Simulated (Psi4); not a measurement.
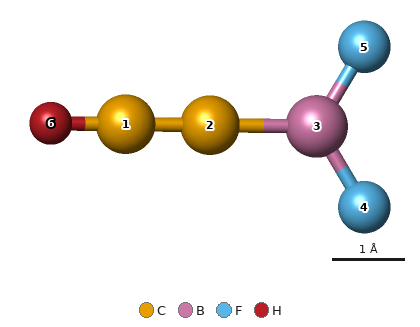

**Figure 1.** The structure (ball-and-stick view, seen at a tilt; atoms are numbered from 1 in the order of the input). Bond lengths as drawn: B–C 1.52 Å, B–F 1.32 Å, C–C 1.20 Å and C–H 1.07 Å.

# Polarizability calculation of C$_{2}$HBF$_{2}$

System: C$_{2}$HBF$_{2}$, SMILES C#CB(F)F.
Method: CAM-B3LYP/cc-pVQZ, RKS (Psi4 1.11).

The geometry comes from this level: PBE0-D4/def2-TZVP.

**Input (c2hbf2.in)**
```
memory 1600 mb

molecule m {
  0 1
  C     -0.883700     0.450800     1.253400
  C     -0.218600     0.106200     0.311700
  B      0.622000    -0.329200    -0.878400
  F      0.153600    -1.179500    -1.766600
  F      1.841700     0.131700    -1.054100
  H     -1.473000     0.756000     2.087900
  units angstrom
  symmetry c1
}

set basis cc-pVQZ
set reference rks
set puream true
set scf_type df
set dft_radial_points 99
set dft_spherical_points 590

properties('cam-b3lyp', properties=['dipole_polarizabilities'])
```

Run on 1 thread of Intel Xeon @ 2.50GHz (Skylake/Cascade Lake), 176 GiB of memory available, shared host.

Launched with:
```bash
psi4 c2hbf2.in c2hbf2.out -n 1
```

**What the program printed**
```
Psi4 1.11 release

   => Loading Basis Set <=

    Name: CC-PVQZ
    Role: ORBITAL
    Keyword: BASIS

         ---------------------------------------------------------
                                   SCF
                              RKS Reference
                        1 Threads,   1525 MiB Core
         ---------------------------------------------------------

  ==> Geometry <==

    Molecular point group: c1
    Full point group: C1

    Geometry (in Angstrom), charge = 0, multiplicity = 1:

       Center              X                  Y                   Z               Mass
    ------------   -----------------  -----------------  -----------------  -----------------
         C           -1.289612410883     0.668122238856     1.825912875598    12.000000000000
         C           -0.624512410883     0.323522238856     0.884212875598    12.000000000000
         B            0.216087589117    -0.111877761144    -0.305887124402    11.009305360000
         F           -0.252312410883    -0.962177761144    -1.194087124402    18.998403162730
         F            1.435787589117     0.349022238856    -0.481587124402    18.998403162730
         H           -1.878912410883     0.973322238856     2.660412875598     1.007825032230

  Running in c1 symmetry.

  Rotational constants: A =      0.34957  B =      0.12259  C =      0.09076 [cm^-1]
  Rotational constants: A =  10479.93473  B =   3675.05429  C =   2720.90138 [MHz]
  Nuclear repulsion =  133.521777161654995

  Charge       = 0
  Multiplicity = 1
  Electrons    = 36
  Nalpha       = 18
  Nbeta        = 18

  ==> Algorithm <==

  SCF Algorithm Type is DF.
  DIIS enabled.
  MOM disabled.
  Fractional occupation disabled.
  Guess Type is SAD.
  Energy threshold   = 1.00e-06
  Density threshold  = 1.00e-06
  Integral threshold = 1.00e-12

  ==> Primary Basis <==

  Basis Set: CC-PVQZ
    Blend: CC-PVQZ
    Number of shells: 85
    Number of basis functions: 305
    Number of Cartesian functions: 385
    Spherical Harmonics?: true
    Max angular momentum: 4

  ==> DFT Potential <==

   => LibXC <=

    Version 7.1.2

   => Composite Functional: CAM-B3LYP <=

    CAM-B3LYP Hyb-GGA Exchange-Correlation Functional

    Deriv               =              1
    GGA                 =           TRUE
    Meta                =          FALSE

    Exchange Hybrid     =           TRUE
    MP2 Hybrid          =          FALSE

   => Exchange Functionals <=

    0.3500         Becke 88 [omega = 0.3300]
    0.4600   Short-range recipe for B88 functional - erf [omega = 0.3300]

   => Exact (HF) Exchange <=

    0.4600            HF,LR [omega = 0.3300]
    0.1900               HF

   => Correlation Functionals <=

    0.1900   Vosko, Wilk & Nusair (VWN5)
    0.8100   Lee, Yang & Parr

   => LibXC Density Thresholds  <==

    XC_HYB_GGA_XC_CAM_B3LYP:  1.00E-14

   => Molecular Quadrature <=

    Radial Scheme          =       TREUTLER
    Pruning Scheme         =           NONE
    Nuclear Scheme         =       TREUTLER

    Blocking Scheme        =         OCTREE
    BS radius alpha        =              1
    Pruning alpha          =              1
    Radial Points          =             99
    Spherical Points       =            590
    Total Points           =         337451
    Total Blocks           =           2501
    Max Points             =            256
    Max Functions          =            277
    Weights Tolerance      =       1.00E-15

   => Loading Basis Set <=

    Name: (CC-PVQZ AUX)
    Role: JKFIT
    Keyword: DF_BASIS_SCF

  ==> Integral Setup <==

  ==> DiskDFJK: Density-Fitted J/K Matrices <==

    J tasked:                  Yes
    K tasked:                  Yes
    wK tasked:                 Yes
    Omega:               3.300E-01
    Integrals threads:           1
    Memory [MiB]:              195
    Algorithm:                Disk
    Integral Cache:           NONE
    Schwarz Cutoff:          1E-12
    Fitting Condition:       1E-10

   => Auxiliary Basis Set <=

  Basis Set: (CC-PVQZ AUX)
    Blend: CC-PVQZ-JKFIT
    Number of shells: 153
    Number of basis functions: 581
    Number of Cartesian functions: 776
    Spherical Harmonics?: true
    Max angular momentum: 5

  Cached 33.3% of DFT collocation blocks in 0.664 [GiB].

  Minimum eigenvalue in the overlap matrix is 1.1743437755E-05.
  Reciprocal condition number of the overlap matrix is 1.7431316012E-06.
    Using symmetric orthogonalization.

  ==> Pre-Iterations <==

  SCF Guess: Superposition of Atomic Densities via on-the-fly atomic UHF (no occupation information).

   -------------------------
    Irrep   Nso     Nmo
   -------------------------
     A        305     305
   -------------------------
    Total     305     305
   -------------------------

  ==> Iterations <==

                           Total Energy        Delta E     RMS |[F,P]|

   @DF-RKS iter SAD:  -300.35351336689149   -3.00354e+02   0.00000e+00
   @DF-RKS iter   1:  -301.26066852071369   -9.07155e-01   2.32775e-03 DIIS/ADIIS
   @DF-RKS iter   2:  -301.29720734565871   -3.65388e-02   2.20076e-03 DIIS/ADIIS
   @DF-RKS iter   3:  -301.44875916893989   -1.51552e-01   3.09970e-04 DIIS/ADIIS
   @DF-RKS iter   4:  -301.45172954004715   -2.97037e-03   9.54679e-05 DIIS
   @DF-RKS iter   5:  -301.45206043003913   -3.30890e-04   4.13537e-05 DIIS
   @DF-RKS iter   6:  -301.45212565521973   -6.52252e-05   7.49540e-06 DIIS
   @DF-RKS iter   7:  -301.45212801895769   -2.36374e-06   1.10302e-06 DIIS
   @DF-RKS iter   8:  -301.45212815329756   -1.34340e-07   2.97006e-07 DIIS
  Energy and wave function converged.

  ==> Post-Iterations <==

   Electrons on quadrature grid:
      Ntotal   =   36.0000003965 ; deviation = 3.965e-07

    Orbital Energies [Eh]
    ---------------------

    Doubly Occupied:

       1A    -24.779462     2A    -24.779418     3A    -10.280960
       4A    -10.257989     5A     -6.947768     6A     -1.335758
       7A     -1.305907     8A     -0.859053     9A     -0.691926
      10A     -0.650211    11A     -0.624943    12A     -0.605030
      13A     -0.583513    14A     -0.525293    15A     -0.511334
      16A     -0.501890    17A     -0.385729    18A     -0.379173

    Virtual:

      19A     -0.013676    20A      0.048862    21A      0.071673
      22A      0.077317    23A      0.116693    24A      0.120069
      25A      0.129465    26A      0.184099    27A      0.222866
      28A      0.268299    29A      0.270120    30A      0.274926
      31A      0.316049    32A      0.341470    33A      0.344039
      34A      0.359709    35A      0.372513    36A      0.378048
      37A      0.444427    38A      0.452828    39A      0.453710
      40A      0.492173    41A      0.496094    42A      0.518974
      43A      0.523491    44A      0.566348    45A      0.654396
      46A      0.659661    47A      0.668501    48A      0.680333
      49A      0.683537    50A      0.686819    51A      0.706256
      52A      0.738238    53A      0.757640    54A      0.823759
      55A      0.852812    56A      0.862092    57A      0.875493
      58A      0.880156    59A      0.936139    60A      0.938088
      61A      0.957356    62A      1.014420    63A      1.025862
      64A      1.032988    65A      1.048982    66A      1.072812
      67A      1.131986    68A      1.207718    69A      1.222359
      70A      1.242416    71A      1.266622    72A      1.271864
      73A      1.301653    74A      1.312337    75A      1.381728
      76A      1.432092    77A      1.464106    78A      1.471267
      79A      1.533565    80A      1.607140    81A      1.628906
      82A      1.635002    83A      1.654479    84A      1.675741
      85A      1.690809    86A      1.711467    87A      1.732205
      88A      1.764829    89A      1.775198    90A      1.778385
      91A      1.801153    92A      1.891969    93A      1.896174
      94A      1.917352    95A      1.956215    96A      1.964498
      97A      1.985969    98A      2.032341    99A      2.052879
     100A      2.062835   101A      2.080354   102A      2.093970
     103A      2.095262   104A      2.103646   105A      2.128752
     106A      2.145867   107A      2.198386   108A      2.220056
     109A      2.234873   110A      2.237914   111A      2.339305
     112A      2.354962   113A      2.452203   114A      2.498064
     115A      2.507994   116A      2.537504   117A      2.552355
     118A      2.653125   119A      2.670144   120A      2.787469
     121A      2.801117   122A      2.841002   123A      3.008653
     124A      3.021284   125A      3.054544   126A      3.155013
     127A      3.189926   128A      3.271740   129A      3.313662
     130A      3.383234   131A      3.394239   132A      3.470012
     133A      3.492418   134A      3.506303   135A      3.507934
     136A      3.548482   137A      3.610218   138A      3.632101
     139A      3.668059   140A      3.698505   141A      3.757731
     142A      3.775881   143A      3.781134   144A      3.822485
     145A      3.876624   146A      3.929839   147A      3.969302
     148A      3.979422   149A      4.038279   150A      4.093498
     151A      4.187094   152A      4.206760   153A      4.226870
     154A      4.233500   155A      4.269046   156A      4.328426
     157A      4.394188   158A      4.416082   159A      4.442000
     160A      4.464600   161A      4.574544   162A      4.574581
     163A      4.604670   164A      4.693241   165A      4.702336
     166A      4.707155   167A      4.761635   168A      4.823404
     169A      4.844631   170A      4.896355   171A      4.973890
     172A      5.018972   173A      5.036823   174A      5.058567
     175A      5.091758   176A      5.109832   177A      5.194313
     178A      5.249253   179A      5.271196   180A      5.322641
     181A      5.324259   182A      5.325890   183A      5.331944
     184A      5.417364   185A      5.426638   186A      5.526462
     187A      5.545133   188A      5.580989   189A      5.589471
     190A      5.608499   191A      5.611280   192A      5.644295
     193A      5.645807   194A      5.678595   195A      5.775030
     196A      5.815098   197A      5.818862   198A      5.865765
     199A      5.873849   200A      5.908716   201A      5.933454
     202A      5.940717   203A      6.027827   204A      6.038857
     205A      6.065160   206A      6.112853   207A      6.132130
     208A      6.132171   209A      6.170397   210A      6.184302
     211A      6.202268   212A      6.221056   213A      6.245103
     214A      6.308228   215A      6.358840   216A      6.376302
     217A      6.378639   218A      6.393107   219A      6.530868
     220A      6.561252   221A      6.652214   222A      6.796681
     223A      6.893952   224A      6.952983   225A      7.192116
     226A      7.234555   227A      7.315011   228A      7.348037
     229A      7.373433   230A      7.585048   231A      7.693835
     232A      7.740596   233A      7.791039   234A      7.801142
     235A      7.930941   236A      7.959143   237A      8.095282
     238A      8.132853   239A      8.307103   240A      8.652946
     241A      8.662252   242A      8.738364   243A      8.775435
     244A      8.814227   245A      9.459884   246A      9.674240
     247A     10.000800   248A     10.070494   249A     11.174905
     250A     11.387585   251A     11.394214   252A     11.428960
     253A     11.430621   254A     11.436518   255A     11.441571
     256A     11.475206   257A     11.477493   258A     11.560077
     259A     11.565152   260A     11.604454   261A     11.697073
     262A     11.763751   263A     11.778566   264A     11.787557
     265A     11.864827   266A     11.930539   267A     11.980452
     268A     12.159321   269A     12.222464   270A     12.611079
     271A     12.715419   272A     12.770895   273A     13.178472
     274A     13.182034   275A     13.429131   276A     13.734754
     277A     14.625303   278A     14.664044   279A     14.671501
     280A     14.683609   281A     14.894976   282A     15.015307
     283A     15.059616   284A     15.133000   285A     15.180181
     286A     15.428264   287A     15.480753   288A     15.601876
     289A     15.745806   290A     15.795048   291A     15.872513
     292A     15.989495   293A     16.065556   294A     16.065692
     295A     16.194219   296A     16.229951   297A     16.355427
     298A     16.380450   299A     16.493587   300A     16.684066
     301A     18.321001   302A     22.867992   303A     25.800156
     304A     53.196910   305A     53.464694

    Final Occupation by Irrep:
              A
    DOCC [    18 ]
    NA   [    18 ]
    NB   [    18 ]

  @DF-RKS Final Energy:  -301.45212815329756

   => Energetics <=

    Nuclear Repulsion Energy =            133.5217771616549953
    One-Electron Energy =                -679.6269232973393173
    Two-Electron Energy =                 271.3244206408799641
    DFT Exchange-Correlation Energy =     -26.6714026584932320
    Empirical Dispersion Energy =           0.0000000000000000
    VV10 Nonlocal Energy =                  0.0000000000000000
    Total Energy =                       -301.4521281532975649

Computation Completed

Properties will be evaluated at   0.000000,   0.000000,   0.000000 [a0]

Properties computed using the CAM-B3LYP density matrix

 Multipole Moments:

 ------------------------------------------------------------------------------------
     Multipole            Electronic (a.u.)      Nuclear  (a.u.)        Total (a.u.)
 ------------------------------------------------------------------------------------

 L = 1.  Multiply by 2.5417464519 to convert [e a0] to [Debye]
 Dipole X            :          2.6589183           -3.0839325           -0.4250142
 Dipole Y            :         -1.3771582            1.5975756            0.2204174
 Dipole Z            :         -3.7643985            4.3665212            0.6021227
 Magnitude           :                                                    0.7692676

 ------------------------------------------------------------------------------------

         ---------------------------------------------------------
                       CPSCF Linear Response Solver
         ---------------------------------------------------------

   ==> Requested Responses <==

    Dipole polarizabilities

   ==> Coupled-Perturbed RKS Solver <==

    Maxiter             =         100
    Convergence         =   1.000E-06
    Number of equations =           3
   -----------------------------------------------------
     Iter   Residual RMS      Max RMS  Remain  Time [s]
   -----------------------------------------------------
    Guess      2.477e+00    2.565e+00       3        21
        1      1.211e+00    1.337e+00       3        42
        2      3.640e-01    3.774e-01       3        63
        3      1.446e-01    1.566e-01       3        85
        4      4.188e-02    4.212e-02       3       108
        5      9.544e-03    1.024e-02       3       134
        6      4.247e-03    4.857e-03       3       155
        7      1.629e-03    2.100e-03       3       176
        8      5.798e-04    7.354e-04       3       198
        9      2.142e-04    2.492e-04       3       219
       10      4.432e-05    4.925e-05       3       240
       11      7.844e-06    8.284e-06       3       260
       12      1.709e-06    1.808e-06       3       281
       13      4.086e-07    4.602e-07       0       303
   -----------------------------------------------------

    Solver has converged.

   ==> Response Properties <==

    => Dipole polarizabilities <=

              X          Y          Z
    ----- ---------- ---------- ----------
      X     34.02404   -2.27903  -10.25801
      Y     -2.27903   27.26710    6.60976
      Z    -10.25802    6.60976   40.06553

	total time  =        390 seconds =       6.50 minutes

    Psi4 run time: 0:06:30.13
```

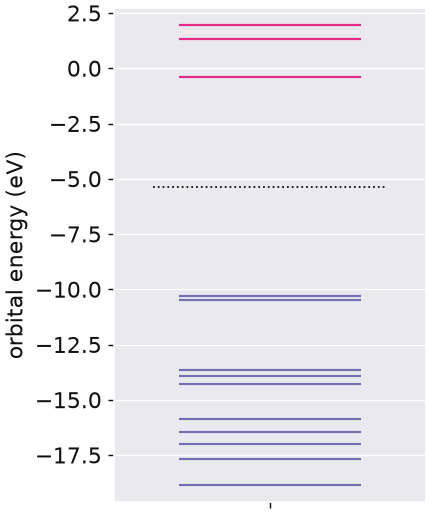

**Figure 2.** Orbital energies near the frontier; the dotted line parts filled from empty levels, and levels within 0.02 eV of each other stand side by side. Highest filled −10.32 eV, lowest empty −0.37 eV, 9.95 eV apart.

**Key numbers**

- outcome: converged
- total energy: −301.452128 hartree
- basis functions: 305
- HOMO: −10.32 eV
- LUMO: −0.37 eV
- dipole moment: 1.96 D
- wall time: 6.5 min
- peak memory: 1.2 GiB
